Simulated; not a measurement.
**linear Tb chain: period, moment and channels by functional**

How many channels does the linear Tb chain carry, and how sure is the answer?

Program: an electronic-structure code. Level of theory: DFT PBE, plane waves, PAW; relaxation of a chain's period, in the first sound run; inputs show where later runs differ. Results are calculated unless marked as measured.

In doubt: a part-filled 4f shell, where there is one, can sit in one of many states, so energies may not be the lowest and differences between runs may mislead; derivatives with an open 4f shell can jump between states, which bears on forces and vibrations.

## Step 1: The starting structure

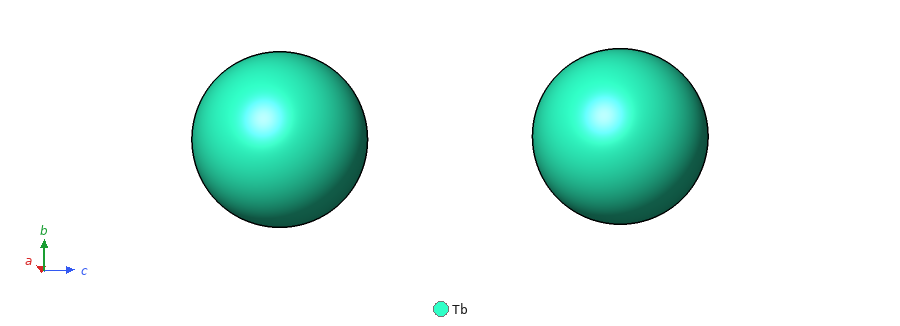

The cell as given, from the side, with the c axis across the page (terbium teal). Some periodic images of atoms are drawn too.

The cell holds 1 atom: 1 Tb. Cell: a = 7.500 Å, b = 7.500 Å, c = 3.608 Å, α = 90.0°, β = 90.0°, γ = 90.0°. Vacuum lies along a and b. The structure's axis is c.

## Step 2: Relaxing the period, level PBE, cutoff 420 eV

Band widths follow the bond lengths, so the chain is relaxed first. The atoms and the third cell vector are free; the box across stays fixed as vacuum. Moments are seeded so that a magnetic state can form if it lies lower. A Fermi-Dirac smearing is set since the result may be a metal. The pressure printed is a third of the stress's trace over the whole box, vacuum included; only the stress along the axis is relaxed.

Contents of input.yaml:

```yaml
crystal:
  lattice:
    - [7.5, 0.0, 0.0]
    - [0.0, 7.5, 0.0]
    - [0.0, 0.0, 3.6084]
  atoms:
    - { symbol: Tb, position: [0.5, 0.5, 0.0], spin: 6.0 }
magnetization:
  spin_polarized: true
kpoints:
  mp_grid: { grid: [1, 1, 23] }
scf:
  occupations: { method: fermi_dirac, width: 0.05 }
hamiltonian:
  xc: pbe
relax:
  cell: { fix: [a, b, alpha, beta, gamma] }
  max_steps: 60
```

The run is started by

```
$ dft run input.yaml --threads 4 --pin off --max-ram 8192MiB --backend cpu --events-out ev --progress --plain --runs-dir out
```

Numbers of over 12 decimals in the logs are rounded to 6 here.

Log:

```text
Engine: dft, aarch64-unknown-linux-gnu
Pseudopotentials: kind: paw
Pseudopotential: Tb, paw, valence charge 19, recommended cutoff 420 eV (normal), Tb.paw
Functional definition: PBE
  parameter kappa = 0.804
  parameter beta = 0.066725
  exchange = pbe_x(kappa = kappa, mu = beta*pi^2/3)
  correlation = pbe_c(beta = beta)
Crystal: 1 atoms, lattice volume = 202.972 Å³
Basis set: ecut = 420 eV, 3941 PW (Γ), exchange–correlation on 108×108×50 points (8 copies of the dense FFT grid, shifted against one another)
Bands: 17, of which v1, the nominal top of the filled ones, is band 10 counted from 1 (9 counted from 0)
Symmetry: 16 space group operations
Space group: P4/mmm (ITA 123), of the structure as read, at distance tolerance 5.9e-5 Å
Magnetic group: BNS 123.339 (UNI 999), of the structure as read, at distance tolerance 5.9e-5 Å
k-points: 12 of 23
Non-local potential: Tb, projectors of the file, l = 0: 3, l = 1: 2, l = 2: 2, l = 3: 3
PAW form: soft (Blöchl's): semilocal exchange-correlation on the pseudo side does not see the compensation charge
PAW one-centre angular grid: Tb, 590 points (default); XC on 64 Gauss nodes
Initial density: superposition of atomic densities (neutral atoms: chi_scale 0, normalization atom)
Starting moments: Σ|m| = 6 μB on 1 of 1 site
Initial wavefunctions: pseudopotential atomic-orbital guess
Functional: x = pbe(κ = 0.804, μ = 0.219515), c = pbe(β = 0.066725)
SCF iter   1: F=—  HF=-9941.243342 eV  |F-HF|=—  |Δ(HF+E_count)|=         —  Δρ=8.96e-3 (↑8.96e-3 ↓4.65e-3)  dr2=7.05e-1  dr2_m=3.52e-2  M=6.472 μB ∫|m|=6.472 μB  β_m=0.30  ethr=3.10e-3  ⟨swp⟩=4.6  Hψ=1820  notcnv=0
Mixer restart at iter 1: flushing history
preconditioner: auto → LDOS  [metal: Δε(μ)=0.008 eV  Ē_g=3.697 eV  σ=0.050 eV  W_gap=0.04  n_scr=14 (ndim 8)  ℏωp=8.6 eV  f_vac=0.543  D(μ)=22.64/eV (n_scr^D=300)]
spin=Collinear: LDOS preconditioning applied to the charge; magnetization (m = ρ↑ − ρ↓) channel mixes plain (no charge-response kernel on spin).
SCF iter   2: F=—  HF=-9941.187650 eV  |F-HF|=—  |Δ(HF+E_count)|=   5.57e-2  Δρ=6.08e-3 (↑6.08e-3 ↓4.48e-3)  dr2=3.11e-1  dr2_m=2.58e-2  M=6.506 μB ∫|m|=6.506 μB  β_m=0.65  ethr=3.10e-3  ⟨swp⟩=1.6  Hψ=646  notcnv=0
SCF iter   3: F=—  HF=-9941.240052 eV  |F-HF|=—  |Δ(HF+E_count)|=   5.24e-2  Δρ=2.44e-3 (↑1.38e-3 ↓2.44e-3)  dr2=1.16e-2  dr2_m=3.70e-3  M=6.475 μB ∫|m|=6.475 μB  β_m=0.63  ethr=1.64e-3  ⟨swp⟩=2.7  Hψ=651  notcnv=0
SCF iter   4: F=—  HF=-9941.513344 eV  |F-HF|=—  |Δ(HF+E_count)|=         —  Δρ=7.25e-3 (↑1.66e-3 ↓7.25e-3)  dr2=1.99e-2  dr2_m=2.67e-2  M=6.461 μB ∫|m|=6.461 μB  β_m=1.00  ethr=6.11e-5  ⟨swp⟩=2.7  Hψ=977  notcnv=0
Mixer restart at iter 4: flushing history
SCF iter   5: F=—  HF=-9941.377104 eV  |F-HF|=—  |Δ(HF+E_count)|=   1.36e-1  Δρ=1.50e-3 (↑7.65e-4 ↓1.50e-3)  dr2=1.44e-3  dr2_m=2.15e-3  M=6.408 μB ∫|m|=6.408 μB  β_m=0.63  ethr=2.63e-4  ⟨swp⟩=3.3  Hψ=832  notcnv=0
SCF iter   6: F=—  HF=-9941.380623 eV  |F-HF|=—  |Δ(HF+E_count)|=   3.52e-3  Δρ=8.87e-4 (↑8.87e-4 ↓4.92e-4)  dr2=6.60e-4  dr2_m=8.27e-4  M=6.398 μB ∫|m|=6.399 μB  β_m=0.80  ethr=7.59e-6  ⟨swp⟩=2.2  Hψ=908  notcnv=0
SCF iter   7: F=—  HF=-9941.381664 eV  |F-HF|=—  |Δ(HF+E_count)|=   1.04e-3  Δρ=7.16e-4 (↑4.79e-4 ↓7.16e-4)  dr2=1.93e-4  dr2_m=6.23e-4  M=6.374 μB ∫|m|=6.374 μB  β_m=0.47  ethr=3.47e-6  ⟨swp⟩=2.5  Hψ=682  notcnv=0
SCF iter   8: F=—  HF=-9941.383169 eV  |F-HF|=—  |Δ(HF+E_count)|=   1.51e-3  Δρ=3.19e-4 (↑3.19e-4 ↓2.82e-4)  dr2=4.46e-5  dr2_m=1.61e-4  M=6.352 μB ∫|m|=6.352 μB  β_m=0.81  ethr=1.01e-6  ⟨swp⟩=2.5  Hψ=778  notcnv=0
SCF iter   9: F=—  HF=-9941.383603 eV  |F-HF|=—  |Δ(HF+E_count)|=   4.34e-4  Δρ=3.51e-5 (↑3.51e-5 ↓2.21e-5)  dr2=4.33e-6  dr2_m=1.03e-6  M=6.325 μB ∫|m|=6.325 μB  β_m=0.91  ethr=2.35e-7  ⟨swp⟩=2.8  Hψ=820  notcnv=0
SCF iter  10: F=—  HF=-9942.009224 eV  |F-HF|=—  |Δ(HF+E_count)|=         —  Δρ=1.51e-2 (↑8.45e-5 ↓1.51e-2)  dr2=7.36e-2  dr2_m=1.06e-1  M=6.338 μB ∫|m|=6.338 μB  β_m=1.00  ethr=2.28e-8  ⟨swp⟩=2.0  Hψ=675  notcnv=0
Mixer restart at iter 10: flushing history
SCF iter  11: F=—  HF=-9941.383276 eV  |F-HF|=—  |Δ(HF+E_count)|=   6.26e-1  Δρ=1.08e-3 (↑7.45e-4 ↓1.08e-3)  dr2=3.80e-3  dr2_m=4.69e-4  M=6.328 μB ∫|m|=6.328 μB  β_m=0.91  ethr=2.63e-4  ⟨swp⟩=3.0  Hψ=891  notcnv=0
SCF iter  12: F=—  HF=-9941.384189 eV  |F-HF|=—  |Δ(HF+E_count)|=   9.14e-4  Δρ=9.17e-4 (↑5.93e-4 ↓9.17e-4)  dr2=3.10e-3  dr2_m=9.96e-5  M=6.352 μB ∫|m|=6.352 μB  β_m=0.70  ethr=2.00e-5  ⟨swp⟩=2.5  Hψ=961  notcnv=0
SCF iter  13: F=—  HF=-9941.382573 eV  |F-HF|=—  |Δ(HF+E_count)|=   1.62e-3  Δρ=1.67e-4 (↑1.02e-4 ↓1.67e-4)  dr2=5.15e-5  dr2_m=1.94e-5  M=6.338 μB ∫|m|=6.338 μB  β_m=0.81  ethr=1.63e-5  ⟨swp⟩=2.8  Hψ=839  notcnv=0
SCF iter  14: F=—  HF=-9941.382667 eV  |F-HF|=—  |Δ(HF+E_count)|=   9.38e-5  Δρ=7.86e-5 (↑7.86e-5 ↓3.16e-5)  dr2=7.92e-6  dr2_m=5.11e-6  M=6.336 μB ∫|m|=6.337 μB  β_m=0.78  ethr=2.71e-7  ⟨swp⟩=2.0  Hψ=732  notcnv=0
SCF iter  15: F=—  HF=-9941.382677 eV  |F-HF|=—  |Δ(HF+E_count)|=   9.40e-6  Δρ=5.10e-5 (↑5.10e-5 ↓2.66e-5)  dr2=2.15e-6  dr2_m=2.73e-6  M=6.334 μB ∫|m|=6.334 μB  β_m=0.89  ethr=4.17e-8  ⟨swp⟩=2.6  Hψ=678  notcnv=0
SCF iter  16: F=—  HF=-9941.382680 eV  |F-HF|=—  |Δ(HF+E_count)|=         —  Δρ=5.09e-6 (↑5.06e-6 ↓5.09e-6)  dr2=6.96e-8  dr2_m=2.57e-8  M=6.331 μB ∫|m|=6.331 μB  ethr=1.13e-8  ⟨swp⟩=2.1  Hψ=633  notcnv=0
Mixer restart at iter 16: flushing history
SCF iter  17: F=—  HF=-9941.383620 eV  |F-HF|=—  |Δ(HF+E_count)|=         —  Δρ=1.57e-5 (↑1.42e-5 ↓1.57e-5)  dr2=1.07e-6  dr2_m=1.25e-7  M=6.326 μB ∫|m|=6.326 μB  β_m=0.89  ethr=2.28e-8  ⟨swp⟩=5.2  Hψ=1315  notcnv=0
SCF iter  18: F=—  HF=-9941.383621 eV  |F-HF|=—  |Δ(HF+E_count)|=   1.01e-6  Δρ=1.27e-5 (↑7.45e-6 ↓1.27e-5)  dr2=5.50e-7  dr2_m=4.10e-8  M=6.326 μB ∫|m|=6.326 μB  β_m=0.78  ethr=5.65e-9  ⟨swp⟩=2.0  Hψ=860  notcnv=0
SCF iter  19: F=—  HF=-9941.383620 eV  |F-HF|=—  |Δ(HF+E_count)|=   1.44e-7  Δρ=4.97e-6 (↑4.05e-6 ↓4.97e-6)  dr2=6.30e-8  dr2_m=1.85e-8  M=6.326 μB ∫|m|=6.326 μB  β_m=0.83  ethr=2.89e-9  ⟨swp⟩=2.0  Hψ=650  notcnv=0
SCF iter  20: F=—  HF=-9941.383621 eV  |F-HF|=—  |Δ(HF+E_count)|=   1.51e-7  Δρ=2.77e-6 (↑2.15e-6 ↓2.77e-6)  dr2=6.57e-9  dr2_m=8.29e-9  M=6.326 μB ∫|m|=6.326 μB  β_m=0.91  ethr=3.31e-10  ⟨swp⟩=2.0  Hψ=671  notcnv=0
SCF iter  21: F=—  HF=-9941.383621 eV  |F-HF|=—  |Δ(HF+E_count)|=   5.23e-8  Δρ=8.35e-7 (↑8.35e-7 ↓7.60e-7)  dr2=8.37e-10  dr2_m=9.94e-10  M=6.326 μB ∫|m|=6.326 μB  β_m=0.96  ethr=3.46e-11  ⟨swp⟩=2.7  Hψ=672  notcnv=0
[...]
SCF iter  10: F=—  HF=-9941.412520 eV  |F-HF|=—  |Δ(HF+E_count)|=   1.62e-8  Δρ=9.21e-7 (↑9.21e-7 ↓6.93e-7)  dr2=6.46e-10  dr2_m=9.95e-10  M=6.563 μB ∫|m|=6.563 μB  β_m=0.68  ethr=7.97e-11  ⟨swp⟩=2.4  Hψ=711  notcnv=0
SCF iter  11: F=-9941.412520 eV  HF=-9941.412520 eV  |F-HF|=3.10e-9  |Δ(HF+E_count)|=   5.07e-9  Δρ=1.97e-6 (↑4.23e-7 ↓1.97e-6)  dr2=4.13e-9  dr2_m=2.33e-9  M=6.563 μB ∫|m|=6.563 μB  ethr=3.40e-12  ⟨swp⟩=2.0  Hψ=1392  notcnv=0
SCF 3 converged in 11 iterations: F = -9941.412520 eV  dr2 = 4.13e-9
relax step   3: F+E_penalty+E_count = -9941.41252045 eV  Δ(F+E_penalty+E_count) = -2.364e-2 eV  max|allowed force component| = 0.000e0 eV/Å  Δτ_max = 0.0000 Å  P = -0.420 GPa  Ω = 191.455 Å³  energy of the carried Pulay correction = +9.654e-4 eV  fix = [a, b, alpha, beta, gamma]  reactions: a -0.520, b -0.520 GPa  (11 SCF iters, dr2 threshold 1.00e-7 eV, accepted)
[...]
relax step   4: F+E_penalty+E_count = -9941.41559774 eV  Δ(F+E_penalty+E_count) = -3.077e-3 eV  max|allowed force component| = 0.000e0 eV/Å  Δτ_max = 0.0000 Å  P = -0.367 GPa  Ω = 188.084 Å³  energy of the carried Pulay correction = +1.257e-3 eV  fix = [a, b, alpha, beta, gamma]  reactions: a -0.525, b -0.525 GPa  (9 SCF iters, dr2 threshold 1.00e-7 eV, accepted)
[...]
relax step   5: F+E_penalty+E_count = -9941.41586574 eV  Δ(F+E_penalty+E_count) = -2.680e-4 eV  max|allowed force component| = 0.000e0 eV/Å  Δτ_max = 0.0000 Å  P = -0.354 GPa  Ω = 187.097 Å³  energy of the carried Pulay correction = +1.344e-3 eV  fix = [a, b, alpha, beta, gamma]  reactions: a -0.526, b -0.526 GPa  (12 SCF iters, accepted)
Basis set: ecut = 420 eV, 3691 PW (Γ), exchange–correlation on 108×108×48 points (8 copies of the dense FFT grid, shifted against one another)
Initial wavefunctions: pseudopotential atomic-orbital guess (no wavefunctions were taken with the density)
iter 1 solved again at ethr=3.23e-8 eV; its pass at ethr=3.10e-3 eV (dr2=6.15e-6 eV) is discarded
SCF iter   1: F=—  HF=-9941.414920 eV  |F-HF|=—  |Δ(HF+E_count)|=         —  Δρ=3.80e-5 (↑3.37e-5 ↓3.80e-5)  dr2=2.11e-6  dr2_m=1.34e-6  M=6.604 μB ∫|m|=6.604 μB  β_m=0.65  ethr=3.23e-8  ⟨swp⟩=4.6  Hψ=3413  notcnv=0
preconditioner: auto → LDOS  [metal: Δε(μ)=0.007 eV  Ē_g=3.640 eV  σ=0.050 eV  W_gap=0.03  n_scr=12 (ndim 8)  ℏωp=9.0 eV  f_vac=0.564  D(μ)=8.01/eV (n_scr^D=78)]
spin=Collinear: LDOS preconditioning applied to the charge; magnetization (m = ρ↑ − ρ↓) channel mixes plain (no charge-response kernel on spin).
SCF iter   2: F=—  HF=-9941.414922 eV  |F-HF|=—  |Δ(HF+E_count)|=   2.40e-6  Δρ=3.26e-5 (↑3.26e-5 ↓2.75e-5)  dr2=5.27e-6  dr2_m=1.64e-7  M=6.604 μB ∫|m|=6.604 μB  β_m=0.48  ethr=1.11e-8  ⟨swp⟩=2.0  Hψ=675  notcnv=0
SCF iter   3: F=—  HF=-9941.414922 eV  |F-HF|=—  |Δ(HF+E_count)|=   6.92e-7  Δρ=1.65e-5 (↑1.65e-5 ↓8.27e-6)  dr2=7.95e-7  dr2_m=1.04e-7  M=6.604 μB ∫|m|=6.604 μB  β_m=0.68  ethr=1.11e-8  ⟨swp⟩=2.8  Hψ=697  notcnv=0
SCF iter   4: F=—  HF=-9941.414922 eV  |F-HF|=—  |Δ(HF+E_count)|=   3.32e-7  Δρ=1.78e-6 (↑1.78e-6 ↓1.62e-6)  dr2=9.27e-9  dr2_m=7.37e-10  M=6.604 μB ∫|m|=6.604 μB  β_m=0.70  ethr=4.18e-9  ⟨swp⟩=2.7  Hψ=637  notcnv=0
SCF iter   5: F=—  HF=-9941.414922 eV  |F-HF|=—  |Δ(HF+E_count)|=   1.76e-7  Δρ=4.31e-6 (↑4.31e-6 ↓1.53e-6)  dr2=3.12e-8  dr2_m=1.22e-8  M=6.604 μB ∫|m|=6.604 μB  β_m=0.70  ethr=4.88e-11  ⟨swp⟩=3.0  Hψ=791  notcnv=0
SCF iter   6: F=—  HF=-9941.414922 eV  |F-HF|=—  |Δ(HF+E_count)|=   3.80e-8  Δρ=2.86e-6 (↑2.86e-6 ↓1.29e-6)  dr2=9.99e-9  dr2_m=6.64e-9  M=6.604 μB ∫|m|=6.604 μB  β_m=0.62  ethr=4.88e-11  ⟨swp⟩=2.1  Hψ=614  notcnv=0
SCF iter   7: F=—  HF=-9941.414922 eV  |F-HF|=—  |Δ(HF+E_count)|=   4.12e-8  Δρ=6.32e-7 (↑5.46e-7 ↓6.32e-7)  dr2=2.89e-10  dr2_m=4.96e-10  M=6.605 μB ∫|m|=6.605 μB  β_m=0.63  ethr=4.88e-11  ⟨swp⟩=2.5  Hψ=728  notcnv=0
SCF iter   8: F=—  HF=-9941.414922 eV  |F-HF|=—  |Δ(HF+E_count)|=   3.45e-9  Δρ=1.10e-7 (↑1.03e-7 ↓1.10e-7)  dr2=2.43e-11  dr2_m=1.46e-11  M=6.605 μB ∫|m|=6.605 μB  β_m=0.82  ethr=1.52e-12  ⟨swp⟩=2.5  Hψ=728  notcnv=0
SCF iter   9: F=—  HF=-9941.414922 eV  |F-HF|=—  |Δ(HF+E_count)|=  9.09e-11  Δρ=1.93e-7 (↑1.93e-7 ↓5.54e-8)  dr2=7.11e-11  dr2_m=2.09e-11  M=6.605 μB ∫|m|=6.605 μB  β_m=0.82  ethr=1.00e-12  ⟨swp⟩=2.6  Hψ=567  notcnv=0
SCF iter  10: F=—  HF=-9941.414922 eV  |F-HF|=—  |Δ(HF+E_count)|=  4.18e-11  Δρ=1.83e-8 (↑1.08e-8 ↓1.83e-8)  dr2=5.10e-13  dr2_m=1.64e-13  M=6.605 μB ∫|m|=6.605 μB  β_m=0.86  ethr=1.00e-12  ⟨swp⟩=2.5  Hψ=615  notcnv=0
SCF iter  11: F=-9941.414922 eV  HF=-9941.414922 eV  |F-HF|=0.00e0  |Δ(HF+E_count)|=  1.82e-12  Δρ=2.83e-8 (↑1.55e-8 ↓2.83e-8)  dr2=1.90e-13  dr2_m=7.76e-13  M=6.605 μB ∫|m|=6.605 μB  ethr=1.00e-12  ⟨swp⟩=4.0  Hψ=1525  notcnv=0
SCF 6 converged in 11 iterations: F = -9941.414922 eV  dr2 = 1.90e-13
relax step   6: F+E_penalty+E_count = -9941.41492220 eV  Δ(F+E_penalty+E_count) = +9.435e-4 eV  max|allowed force component| = 0.000e0 eV/Å  Δτ_max = 0.0000 Å  P = -0.359 GPa  Ω = 187.097 Å³  fix = [a, b, alpha, beta, gamma]  reactions: a -0.529, b -0.529 GPa  stress off target by 1.81e-2 GPa on what of the cell is left free  SCF on the basis re-selected at this cell (its energy is not comparable with the rows above)  (11 SCF iters)
basis re-selected at this cell: Δ(F+E_penalty+E_count) = +9.435e-4 eV, ΔP = -0.005 GPa vs the last step (what re-selecting the basis moved, of the pressure what is left beyond the Pulay correction that the steps carried, after the strain that the cell walked since its last selection, with what the two solves' SCF thresholds leave and, on support functions, any second-order correction that the steps lacked; it is no measure of the basis error at this ecutwfc). The dense FFT grid was sized anew with the basis: this SCF ran on 54×54×24 points, the steps before it on 54×54×25, so part of this shift can come from that change (see relax.cell in the input reference). [rest of the remark cut]
SCF converged after 11 iterations
Magnetization: 6.6045 μB (12.8023 up, 6.1977 down)
Absolute magnetization: 6.6045 μB (∫|ρ↑−ρ↓|, with the PAW one-centre terms)
Spin contamination: 0.0258 ħ² per cell (⟨S²⟩ above its minimum at these occupations)
Per-site moments (μB) at R_I (Å): [(6.010145, 1.372044)]
Free energy (F): -9941.414922 eV
Harris-Foulkes:  -9941.414922 eV  (|F-HF|=0.00e0)
Internal energy: -9941.352194 eV  (E = F + TS)
E sigma→0 (E₀):  -9941.383558 eV
Entropy (-TS):   -0.062729 eV (-62.729 meV/atom)
Fermi energy:    0.038113 eV
--- Per-component energies (eV) ---
  E_band       = -253.176724
  E_kinetic    = 342.696033
  E_local      = -5417.843951  (includes V_loc(G=0)·N_el)
  E_nonlocal   = 686.532407
  E_hartree    = 2315.968080
  E_xc         = -182.396433
  E_vxc        = -196.066130  (∫ρ·V_xc dr)
  E_paw        = -6727.692348  (= ΣΔE_a)
  E_vpaw       = -300.431267  (= ΣTr[D̂ρ^β])
  E_aug_tail   = -0.000005  (compensation charges beyond the density's cutoff)
  E_ewald      = -958.615976
  E_smearing   = -0.062729  (= −TS)
  E_closure    = -0.000000  (closes the sum)
  Σ components = -9941.414922   (vs F -9941.414922, Δ=0.00e0)
--- Forces (eV/Å), atoms counted from 1 ---
  atom   1  Tb     0.00000000     0.00000000     0.00000000
  max |Σ_I F_I| component: 8.84e-29 eV/Å
--- Stress (GPa, compression-positive) ---
       -0.529144       0.000000       0.000000
        0.000000      -0.529144       0.000000
        0.000000       0.000000      -0.018110
  P = ⅓ Tr σ = -0.3588 GPa (-3.588 kbar)
--- Relaxed structure (5 steps of the walk, 5 accepted, 1 SCFs on fresh bases) ---
  F+E_penalty+E_count = -9941.41492220 eV   max|allowed force component| = 0.000e0 eV/Å   (the final SCF, on the basis selected at the relaxed cell)
  cell:  # Å, volume = 187.0969 Å³
    - [7.5, 0.0, 0.0]
    - [0.0, 7.5, 0.0]
    - [0.0, 0.0, 3.326167]
  atoms:
    - { symbol: Tb, position: [0.5, 0.5, 0.0] }
```

It took 13 s on 4 threads of Arm Neoverse V2, shared host; peak memory 0.49 GiB; 45 s of CPU time.

Relaxation path:

| step | energy less that of the first step (eV) | largest force component (eV/Å) | pressure (GPa) | volume (Å³) |
| --- | --- | --- | --- | --- |
| 1 | 0.0000 | 0.0000 | -0.51 | 202.97 |
| 2 | -0.0053 | 0.0000 | -0.51 | 201.35 |
| 3 | -0.0289 | 0.0000 | -0.42 | 191.45 |
| 4 | -0.0320 | 0.0000 | -0.37 | 188.08 |
| 5 | -0.0322 | 0.0000 | -0.35 | 187.10 |
| 6* | -0.0313 | 0.0000 | -0.36 | 187.10 |

Relaxation steps marked * repeat the geometry before them on a plane-wave basis chosen anew for their cell, so energy and pressure can jump there.

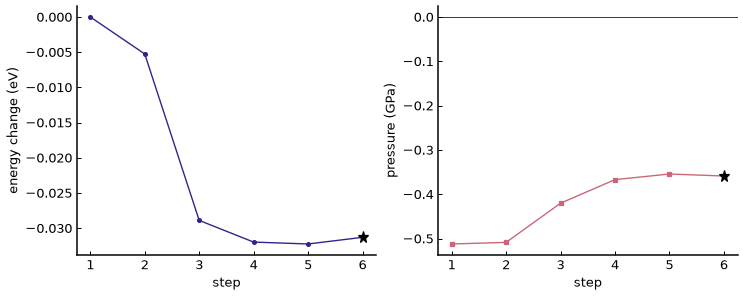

Energy and pressure along the relaxation. Stars mark steps on a basis chosen anew.

| cell as run | before | after | change |
| --- | --- | --- | --- |
| c (Å) | 3.608 | 3.326 | -7.8 % |

Final coordinates:

```xyz
1
Lattice="7.5000 0.0000 0.0000 0.0000 7.5000 0.0000 0.0000 0.0000 3.3262" Properties=species:S:1:pos:R:3
Tb    3.7500    3.7500    0.0000
```

This step gave:

```yaml
energy_at_zero_smearing: -9941.3836 eV
total_moment: 6.605 μB
absolute_moment: 6.605 μB
cell_length_along_the_wire: 3.326 Å
```

Site moment by atom:

| atom | site moment (μB) |
| --- | --- |
| Tb1 | 6.01 |

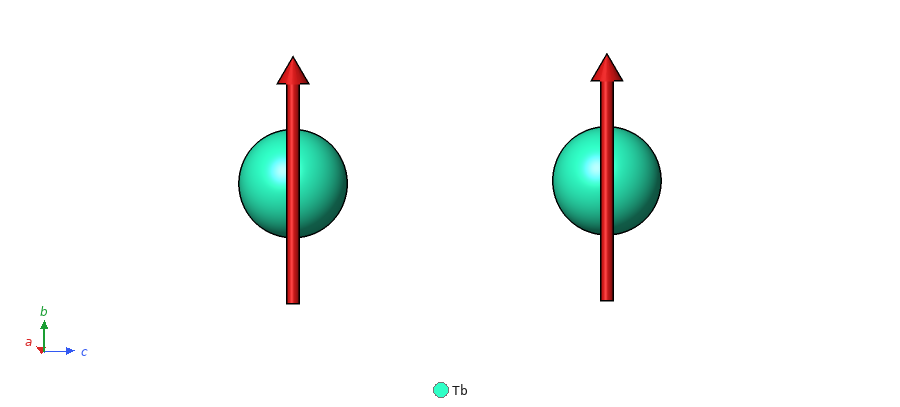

Site moment as arrows, the longest 6.01 μB. Up and down stand for the sign. Arrows give size and sign along the axis of quantisation, drawn up and down the page. Some periodic images of atoms are drawn too.

The cell's length comes to 3.326 Å with an absolute moment of 6.60 μB a cell.

[end of part 1 of 4]

[Logs are printed without paths, hosts, clocks, repeated set-up lines and the standing remarks that a program may print on its own settings, such as how far it seeks lower states.]

[Hosts, paths, dates, database ids (printed as entryN), source tags and the programs' standing remarks are cut or masked in the printed files.]
